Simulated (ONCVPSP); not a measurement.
# Pseudopotential generation for W

Tungsten (W, Z = 74), core [Kr] 4d10, reference valence 4f14 5s2 5p6 5d4 6s1.75 6p0.25, valence charge 28. Computed at this level: ONCV potential, PBEsol, scalar-relativistic, made with ONCVPSP 4.0.1.

## The input
```
# ATOM AND REFERENCE CONFIGURATION
# atsym  z   nc   nv     iexc    psfile
  W 74.00    9    6  -116133      upf
#
#   n    l    f
    1    0    2.00
    2    0    2.00
    2    1    6.00
    3    0    2.00
    3    1    6.00
    3    2   10.00
    4    0    2.00
    4    1    6.00
    4    2   10.00
    4    3   14.00
    5    0    2.00
    5    1    6.00
    5    2    4.00
    6    0    1.75
    6    1    0.25
#
# PSEUDOPOTENTIAL AND OPTIMIZATION
# lmax
    3
#
#   l,   rc,      ep,       ncon, nbas, qcut
    0    1.80    0.00    3    6    6.50
    1    2.35    0.00    3    6    5.00
    2    1.75    0.00    3    6    4.80
    3    1.00    0.00    4    9   16.90
#
# LOCAL POTENTIAL
# lloc, lpopt,  rc(5),   dvloc0
    4    5    0.90    0.00
#
# VANDERBILT-KLEINMAN-BYLANDER PROJECTORs
# l, nproj, debl
    0    2    2.00
    1    2    2.50
    2    2    3.80
    3    2    2.50
#
# MODEL CORE CHARGE
# icmod, fcfact, rcfact
    0    0.00    0.00
#
# LOG DERIVATIVE ANALYSIS
# epsh1, epsh2, depsh
   -4.00    5.00    0.02
#
# OUTPUT GRID
# rlmax, drl
    6.00    0.01
#
# TEST CONFIGURATIONS
# ncnf
    4
# nvcnf
#   n    l    f
    6
    4    3   14.00
    5    0    2.00
    5    1    6.00
    5    2    4.00
    6    0    2.00
    6    1    0.00
#
    6
    4    3   14.00
    5    0    2.00
    5    1    6.00
    5    2    4.00
    6    0    1.00
    6    1    0.00
#
    6
    4    3   14.00
    5    0    2.00
    5    1    6.00
    5    2    4.00
    6    0    0.00
    6    1    0.00
#
    6
    4    3   14.00
    5    0    2.00
    5    1    6.00
    5    2    5.00
    6    0    0.00
    6    1    0.00
#
```

Command:
```bash
oncvpsp.x < W.dat > W.out
```

## Log (extracts)
```
ONCVPSP  (Optimized Norm-Conservinng Vanderbilt PSeudopotential)
scalar-relativistic version 4.0.1

#   n    l    f        energy (Ha)
    1    0    2.00    -2.5530860E+03
    2    0    2.00    -4.4067890E+02
    2    1    6.00    -3.8541136E+02
    3    0    2.00    -1.0149479E+02
    3    1    6.00    -8.5131571E+01
    3    2   10.00    -6.6311579E+01
    4    0    2.00    -2.0938390E+01
    4    1    6.00    -1.5571066E+01
    4    2   10.00    -8.7715956E+00
    4    3   14.00    -1.2369304E+00
    5    0    2.00    -2.9226650E+00
    5    1    6.00    -1.6039094E+00
    5    2    4.00    -1.7961594E-01
    6    0    1.75    -2.2160287E-01
    6    1    0.25    -5.6980063E-02

Reference configufation results
  iterations    32
  all-electron total energy (Ha)   -1.61377260D+04

Begin loop to  construct optimized pseudo wave functions
and semi-local pseudopoentials for all angular momenta

Calculating optimized projector #   1

 for l=   0

    Fraction of norm inside rc  0.966161
    Optimizing pswf for qcut=   6.49 a_B^-1,  ecut=  21.07 Ha
    Residual kinetic energy error=  7.25D-06 Ha

    Energy error per electron        Cutoff
         Ha          eV             Ha
         0.01000     0.27211       10.16
         0.00100     0.02721       14.61
         0.00010     0.00272       17.62
         0.00001     0.00027       20.62

Calculating optimized projector #   2

 for l=   0

    Fraction of norm inside rc  0.078958
    Optimizing pswf for qcut=   6.49 a_B^-1,  ecut=  21.07 Ha
    Residual kinetic energy error=  7.50D-06 Ha

    Energy error per electron        Cutoff
         Ha          eV             Ha
         0.01000     0.27211        5.41
         0.00100     0.02721       13.99
         0.00010     0.00272       17.76
         0.00001     0.00027       20.68

Calculating optimized projector #   1

 for l=   1

    Fraction of norm inside rc  0.980151
    Optimizing pswf for qcut=   5.01 a_B^-1,  ecut=  12.53 Ha
    Residual kinetic energy error=  1.91D-05 Ha

    Energy error per electron        Cutoff
         Ha          eV             Ha
         0.01000     0.27211        8.10
         0.00100     0.02721        9.93
         0.00010     0.00272       11.44
         0.00001     0.00027       16.52

Calculating optimized projector #   2

 for l=   1

    Fraction of norm inside rc  0.058581
    Optimizing pswf for qcut=   5.01 a_B^-1,  ecut=  12.53 Ha
    Residual kinetic energy error=  4.86D-06 Ha

    Energy error per electron        Cutoff
         Ha          eV             Ha
         0.01000     0.27211        5.76
         0.00100     0.02721        8.42
         0.00010     0.00272       10.42
         0.00001     0.00027       12.01

   Wellstate for l =  2  n =  7
     eigenvalue =   3.6204
     asymptotic potential =   4.1204
     half-point radius =  3.0352

Calculating optimized projector #   1

 for l=   2

    Fraction of norm inside rc  0.445990
    Optimizing pswf for qcut=   4.80 a_B^-1,  ecut=  11.53 Ha
    Residual kinetic energy error=  3.39D-03 Ha

    Energy error per electron        Cutoff
         Ha          eV             Ha
         0.01000     0.27211        9.97
         0.00100     0.02721       18.22
         0.00010     0.00272       41.38
         0.00001     0.00027       68.88

Calculating optimized projector #   2

 for l=   2

    Fraction of norm inside rc  0.125070
    Optimizing pswf for qcut=   4.80 a_B^-1,  ecut=  11.53 Ha
    Residual kinetic energy error=  2.11D-02 Ha

    Energy error per electron        Cutoff
         Ha          eV             Ha
         0.01000     0.27211       12.58
         0.00100     0.02721       21.68
         0.00010     0.00272       41.95
         0.00001     0.00027       51.53

   Wellstate for l =  3  n =  5
     eigenvalue =   1.2631
     asymptotic potential =   1.7631
     half-point radius =  2.8782

Calculating optimized projector #   1

 for l=   3

    Fraction of norm inside rc  0.898928
    Optimizing pswf for qcut=  16.92 a_B^-1,  ecut= 143.07 Ha
    Residual kinetic energy error=  4.18D-05 Ha

    Energy error per electron        Cutoff
         Ha          eV             Ha
         0.01000     0.27211      114.34
         0.00100     0.02721      127.52
         0.00010     0.00272      138.55
         0.00001     0.00027      313.24

Calculating optimized projector #   2

 for l=   3

    Fraction of norm inside rc  0.035620
    Optimizing pswf for qcut=  16.92 a_B^-1,  ecut= 143.07 Ha
    Residual kinetic energy error=  1.57D-05 Ha

    Energy error per electron        Cutoff
         Ha          eV             Ha
         0.01000     0.27211      100.65
         0.00100     0.02721      119.37
         0.00010     0.00272      133.03
         0.00001     0.00027      150.68

Construct Vanderbilt / Kleinmman-Bylander projectors

B matrix Hermiticity error, ll=   0
   1   2    3.6326E-04

  Orthonormal projector coefficients  1.9149E+01  1.8930E+00

B matrix Hermiticity error, ll=   1
   1   2    1.0970E-04

  Orthonormal projector coefficients  6.2901E+01  4.8109E+00

B matrix Hermiticity error, ll=   2
   1   2   -3.8750E-04

  Orthonormal projector coefficients  1.5144E+01  3.0534E+00

B matrix Hermiticity error, ll=   3
   1   2    6.2400E-04

  Orthonormal projector coefficients -2.7559E+01 -9.2014E+00

Pseudoatom total energy -359.373002

Diagnostic tests using Vanderbilt-Kleinman-Bylander pseudopotentials
  1 or more projectors used as specified by nproj input data

   l    rcore       rmatch      e in        delta e   norm test  slope test

   0   1.8068413   1.8617009  -2.9226650   0.0000143   1.0003671   1.0003555
   0   1.8068413   1.8617009  -0.2216029   0.0000062   1.0000463   1.0000168

   1   2.3508838   2.4222617  -1.6039094  -0.0000070   1.0001016   1.0000910
   1   2.3508838   2.4222617  -0.0569801   0.0000018   1.0000331   1.0000131

   2   1.7535983   1.8068413  -0.1796159  -0.0000393   1.0000222   0.9997254
   2   1.7535983   1.8068413   3.6203841   0.0001782   1.0003804   1.0003804

   3   1.0053514   1.0358761  -1.2369304  -0.0000147   1.0005160   1.0005351
   3   1.0053514   1.0358761   1.2630696   0.0000826   1.0007692   1.0007692

 Testing for bound ghosts
   n   l    E NL Schr. Eq   E Basis Diag.   E Cutoff

       0                       -3.909272     39.57  WARNING - GHOST(-)
   1   0       -2.922651       -2.922602     39.57
   2   0       -0.221597       -0.188725     39.57

   2   1       -1.603916       -1.603628     28.49
   3   1       -0.056978       -0.025233     28.49

   3   2       -0.179655       -0.171809     59.63

   4   3       -1.236945       -1.236419    489.13

 Testing for highly-localized positive-energy ghosts
       l    <radius>/rc     E Basis Diag.   E Cutoff

       1        0.250759       58.440719     28.49  WARNING - GHOST(+)

Test configuration 0

   n   l     f        eae           eps        diff
   1   0  2.0000-2553.08598008
   2   0  2.0000 -440.67889789
   2   1  6.0000 -385.41135536
   3   0  2.0000 -101.49479288
   3   1  6.0000  -85.13157098
   3   2 10.0000  -66.31157907
   4   0  2.0000  -20.93838954
   4   1  6.0000  -15.57106595
   4   2 10.0000   -8.77159565
   4   3 14.0000   -1.23693045   -1.23694516   -1.47D-05
   5   0  2.0000   -2.92266498   -2.92265070    1.43D-05
   5   1  6.0000   -1.60390935   -1.60391638   -7.03D-06
   5   2  4.0000   -0.17961594   -0.17965527   -3.93D-05
   6   0  1.7500   -0.22160287   -0.22159669    6.18D-06
   6   1  0.2500   -0.05698006   -0.05697823    1.83D-06

    Total energies and differences
      AE_ref= -1.61377260D+04  AE_tst= -1.61377260D+04  dif=  0.00D+00
      PS_ref= -3.59373002D+02  PS_tst= -3.59373002D+02  dif=  6.84D-10
      PSP excitation error= -6.84D-10

Test configuration 1

   n   l     f        eae           eps        diff
   1   0  2.0000-2553.07035594
   2   0  2.0000 -440.66351666
   2   1  6.0000 -385.39597653
   3   0  2.0000 -101.47934596
   3   1  6.0000  -85.11612531
   3   2 10.0000  -66.29615277
   4   0  2.0000  -20.92291347
   4   1  6.0000  -15.55559620
   4   2 10.0000   -8.75614341
   4   3 14.0000   -1.22148396   -1.22092796    5.56D-04
   5   0  2.0000   -2.90716324   -2.90697160    1.92D-04
   5   1  6.0000   -1.58836548   -1.58834623    1.93D-05
   5   2  4.0000   -0.16581476   -0.16587898   -6.42D-05
   6   0  2.0000   -0.21116774   -0.21114317    2.46D-05

    Total energies and differences
      AE_ref= -1.61377260D+04  AE_tst= -1.61377668D+04  dif= -4.08D-02
      PS_ref= -3.59373002D+02  PS_tst= -3.59413839D+02  dif= -4.08D-02
      PSP excitation error=  8.34D-06

Test configuration 2

   n   l     f        eae           eps        diff
   1   0  2.0000-2553.34794314
   2   0  2.0000 -440.93914128
   2   1  6.0000 -385.67166444
   3   0  2.0000 -101.75520246
   3   1  6.0000  -85.39198435
   3   2 10.0000  -66.57187193
   4   0  2.0000  -21.19886373
   4   1  6.0000  -15.83150839
   4   2 10.0000   -9.03193799
   4   3 14.0000   -1.49722056   -1.49986181   -2.64D-03
   5   0  2.0000   -3.18310347   -3.18409140   -9.88D-04
   5   1  6.0000   -1.86511545   -1.86542812   -3.13D-04
   5   2  4.0000   -0.43272265   -0.43266991    5.27D-05
   6   0  1.0000   -0.44926419   -0.44936468   -1.00D-04

    Total energies and differences
      AE_ref= -1.61377260D+04  AE_tst= -1.61374388D+04  dif=  2.87D-01
      PS_ref= -3.59373002D+02  PS_tst= -3.59085704D+02  dif=  2.87D-01
      PSP excitation error= -1.36D-04

Test configuration 3

   n   l     f        eae           eps        diff
   1   0  2.0000-2553.66649533
   2   0  2.0000 -441.25502651
   2   1  6.0000 -385.98764635
   3   0  2.0000 -102.07105197
   3   1  6.0000  -85.70783942
   3   2 10.0000  -66.88758844
   4   0  2.0000  -21.51478328
   4   1  6.0000  -16.14738693
   4   2 10.0000   -9.34766730
   4   3 14.0000   -1.81273455   -1.81957162   -6.84D-03
   5   0  2.0000   -3.49822522   -3.50078137   -2.56D-03
   5   1  6.0000   -2.18009576   -2.18081960   -7.24D-04
   5   2  4.0000   -0.73153378   -0.73136196    1.72D-04

    Total energies and differences
      AE_ref= -1.61377260D+04  AE_tst= -1.61368620D+04  dif=  8.64D-01
      PS_ref= -3.59373002D+02  PS_tst= -3.58508481D+02  dif=  8.65D-01
      PSP excitation error= -5.44D-04

Test configuration 4

   n   l     f        eae           eps        diff
   1   0  2.0000-2553.25934705
   2   0  2.0000 -440.84663168
   2   1  6.0000 -385.57927314
   3   0  2.0000 -101.66385504
   3   1  6.0000  -85.30063802
   3   2 10.0000  -66.48014190
   4   0  2.0000  -21.10756321
   4   1  6.0000  -15.74006920
   4   2 10.0000   -8.94019269
   4   3 14.0000   -1.40563522   -1.41489020   -9.25D-03
   5   0  2.0000   -3.09322668   -3.09691967   -3.69D-03
   5   1  6.0000   -1.78121741   -1.78258535   -1.37D-03
   5   2  5.0000   -0.37381582   -0.37365085    1.65D-04

    Total energies and differences
      AE_ref= -1.61377260D+04  AE_tst= -1.61374094D+04  dif=  3.17D-01
      PS_ref= -3.59373002D+02  PS_tst= -3.59055775D+02  dif=  3.17D-01
      PSP excitation error= -6.99D-04
```

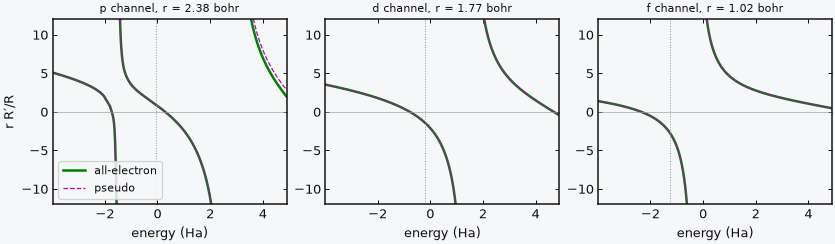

Logarithmic derivatives r R′/R at the test radius against energy, all-electron atom (solid) and pseudo-atom (dashed). Here R(r) is the radial function. The dotted line marks the reference energy of the channel. Not drawn: s: not judged, the stored energies step over a narrow level.

- Poles, where the radial function vanishes at the test radius: p: all-electron at -1.5 and 2.7 Ha, pseudo at -1.5 and 2.8 Ha; d: all-electron at 1.4 Ha, pseudo at 1.4 Ha; f: all-electron at -0.3 Ha, pseudo at -0.3 Ha.
- Zeros of the logarithmic derivative: p: all-electron -1.7 and 0.3 Ha, pseudo -1.7 and 0.3 Ha; d: all-electron -0.8 and 4.7 Ha, pseudo -0.8 and 4.7 Ha; f: all-electron -2.3 Ha, pseudo -2.3 Ha. The potential isn't sound: its ghost test gives GHOST(-) flagged for s at -106.4 eV; no localised positive-energy state flagged (flags above 300 eV left out).

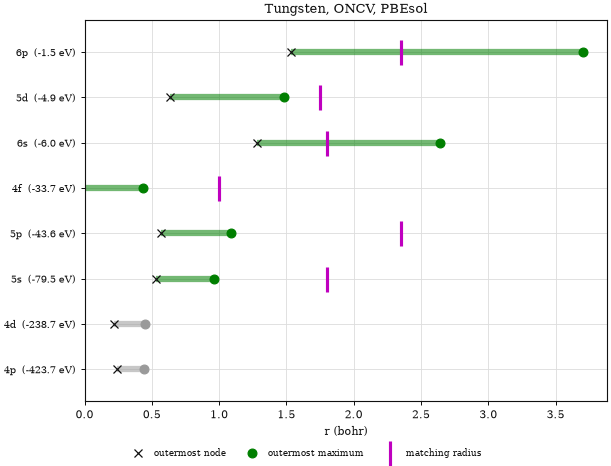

Outer shells of the all-electron reference atom: each bar runs from the outermost node (or the nucleus) to the outermost maximum of u(r); the tick is the radius chosen for the pseudo-wave. Shells without a tick have no pseudo-wave of their own. Levels, nodes and maxima are from ld1.x, scalar-relativistic.

- Radii against the shells: 5s: 1.80 bohr, outside the maximum; 5p: 2.35 bohr, outside the maximum; 4f: 1.00 bohr, outside the maximum; 6s: 1.80 bohr, between node and maximum; 5d: 1.75 bohr, outside the maximum; 6p: 2.35 bohr, between node and maximum.

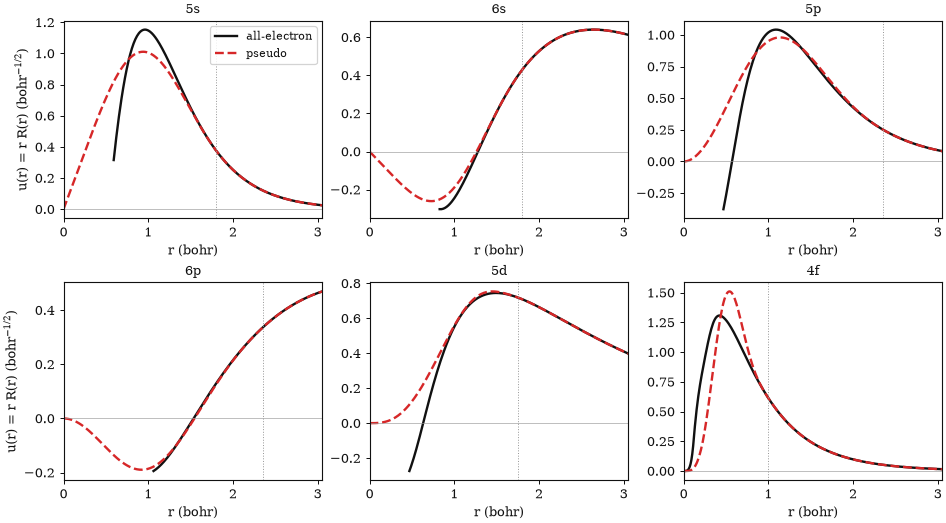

Partial waves u(r) = r R(r), all-electron (solid) and pseudo (dashed). Dotted lines mark the matching radii. The innermost oscillations of some all-electron curves aren't drawn. Pseudo-waves: 5s has no node; 6s has a node at about 1.3 bohr; 5p has no node; 6p has a node at about 1.5 bohr; 5d has no node; 4f has no node. A node in 6s and 6p is expected, since a lower shell of the same l is also in the valence and the two must stay orthogonal.

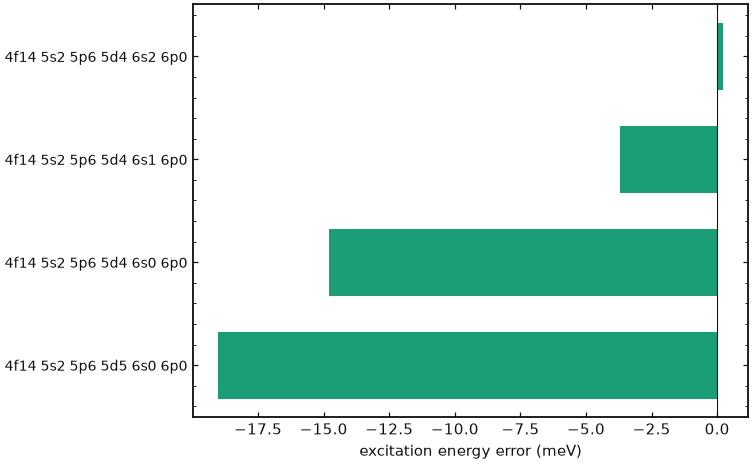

Errors, all-electron minus pseudo, of the energies of valence configurations relative to the unpolarised reference 4f14 5s2 5p6 5d4 6s1.75 6p0.25.

- Worst configuration: 4f14 5s2 5p6 5d5 6s0 6p0 (charge +1): the error is -19 meV on an all-electron energy of +8.61 eV relative to the reference, or 0.22 %.
- Errors in meV: 4f14 5s2 5p6 5d4 6s2 6p0: +0.2; 4f14 5s2 5p6 5d4 6s1 6p0: -3.7; 4f14 5s2 5p6 5d4 6s0 6p0: -15; 4f14 5s2 5p6 5d5 6s0 6p0: -19.
- Configurations within 10 meV and within 50 meV: 2 and 4 of 4.

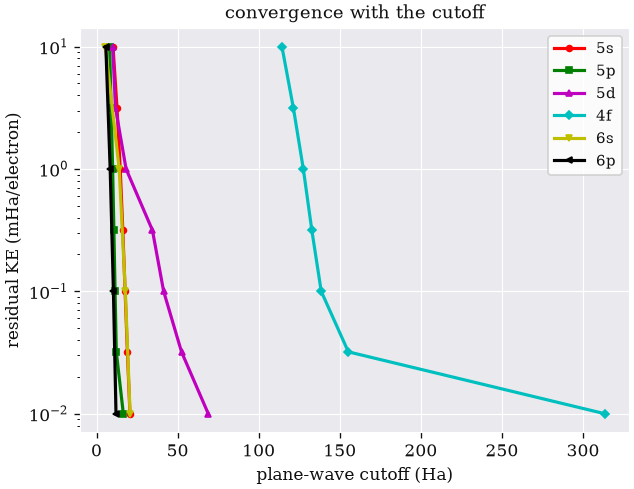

Residual kinetic energy of the pseudo-waves (the first of each channel, and further valence shells) beyond the plane-wave cutoff, as the generator prints it.

- Cutoffs for 1 mHa per electron: 4f: 128 Ha; 5d: 18 Ha; 5s: 15 Ha; 6s: 14 Ha; 5p: 9.9 Ha; 6p: 8.4 Ha.
- Hardest wave at 1 mHa per electron: 4f, with rc = 1.00 bohr and qcut = 16.9 1/bohr. The optimisation minimises, but can't always remove, the kinetic energy above qcut²/2 = 142.8 Ha, and a larger rc would as a rule soften the wave at some cost in transferability.
- Cutoffs for the occupied states: 128 Ha for 1 mHa and 139 Ha for 0.1 mHa per electron. The first is set by 4f.

## Results in brief

- outcome: generated, with a ghost state
- cutoffs needed: 128 Ha and 139 Ha (the cutoffs at which the residual kinetic energy of the hardest occupied pseudo-wave falls to 1 and 0.1 mHa per electron)
- ghost test: GHOST(-) flagged for s at -106.4 eV; no localised positive-energy state flagged (flags above 300 eV left out)
- largest excitation error: -19 meV (all-electron minus pseudo) for 4f14 5s2 5p6 5d5 6s0 6p0, out of 4 test configurations
- range over which the phases arctan(r R′/R) at the test radius agree within 0.05 rad (a looser test near the poles than one of phase shifts): p: up to about 4.5 Ha; d: over the whole range computed; f: over the whole range computed; s: not judged, the stored energies step over a narrow level
- hardware: 1 CPU thread, shared host
- wall time: 5.1 s

## Notes

The potential has a bound ghost state, so it can't be used as it stands.
